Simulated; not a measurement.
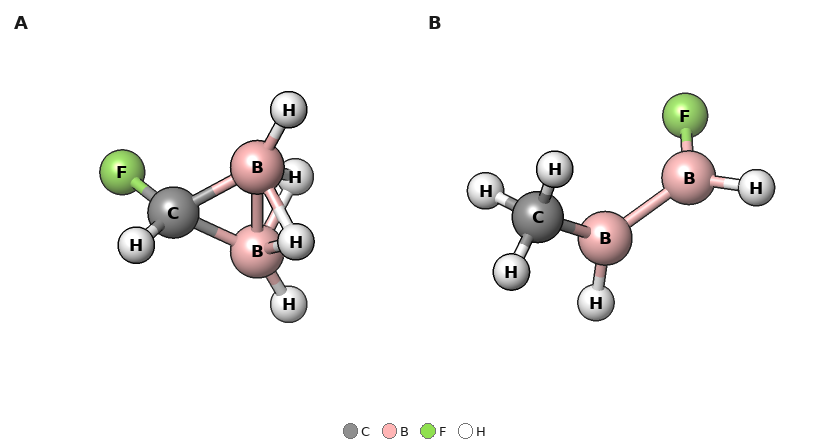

2 stationary structures of one formula. Geometries: PBE0-D4/def2-TZVP. Electronic energies: RHF-CCSD(T) (frozen core)/def2-TZVPP, without zero-point energy. No frequency run is at hand to confirm each as a minimum. Each is one conformer, not always the lowest.

**Which structure is the most stable?**

B is lowest; A lies 2.304 eV above it.

Give E(B) − E(A) in eV at these levels too: PBE-D4/def2-TZVPP; RHF-CCSD(T) (frozen core)/def2-TZVPP; r2SCAN-D4/def2-TZVPP; PBE0-D4/def2-TZVPP; ωB97M-V/def2-TZVPP; PBE0-D4/def2-TZVP; B3LYP-D4/def2-TZVPP.

```json
{"level": "PBE-D4/def2-TZVPP", "E(B) − E(A) (eV)": "−1.891"}
{"level": "RHF-CCSD(T) (frozen core)/def2-TZVPP", "E(B) − E(A) (eV)": "−2.304"}
{"level": "r2SCAN-D4/def2-TZVPP", "E(B) − E(A) (eV)": "−2.056"}
{"level": "PBE0-D4/def2-TZVPP", "E(B) − E(A) (eV)": "−2.009"}
{"level": "ωB97M-V/def2-TZVPP", "E(B) − E(A) (eV)": "−2.177"}
{"level": "PBE0-D4/def2-TZVP", "E(B) − E(A) (eV)": "−2.007"}
{"level": "B3LYP-D4/def2-TZVPP", "E(B) − E(A) (eV)": "−2.351"}
```

Timing: 14 timed runs behind this (inputs of 9 atoms) needed 1.9 to 64 s of wall time each (median 3.9 s), on 2 threads of Arm Neoverse V1. The hosts were shared with other jobs. The program was a development build.
